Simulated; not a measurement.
# LaBi: crystal structure

LaBi (space group P4/nmm, No. 129), a = 5.951 Å and c = 3.514 Å. The picture shows the structure after relaxing cell and atoms with PBEsol.

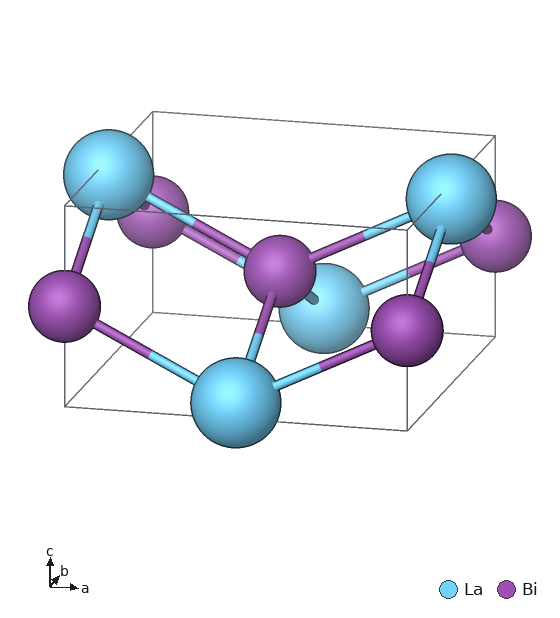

An atom on a face belongs half to this cell, one on an edge a quarter and one at a corner an eighth, since the neighbouring cells share it. That gives:

| element | place | drawn | share of each | atoms |
| --- | --- | --- | --- | --- |
| La | on a face | 4 | 1/2 | 2 |
| Bi | on an edge | 4 | 1/4 | 1 |
| Bi | inside | 1 | 1 | 1 |

So the cell holds 2 La and 2 Bi, which is two formula units of LaBi.

Its volume is 124.43 Å³ and the atoms in it weigh 695.77 u, so the density is 695.77 × 1.6605 / 124.43 = 9.29 g/cm³.

This arrangement was built for the calculation; it isn't taken from a measured crystal.

The run (cell relaxation, PBEsol, LaBi, 4 atoms, k-mesh 10×8×8, cutoff 420 eV) took 63 s on 4 threads of Arm Neoverse V2, shared host.
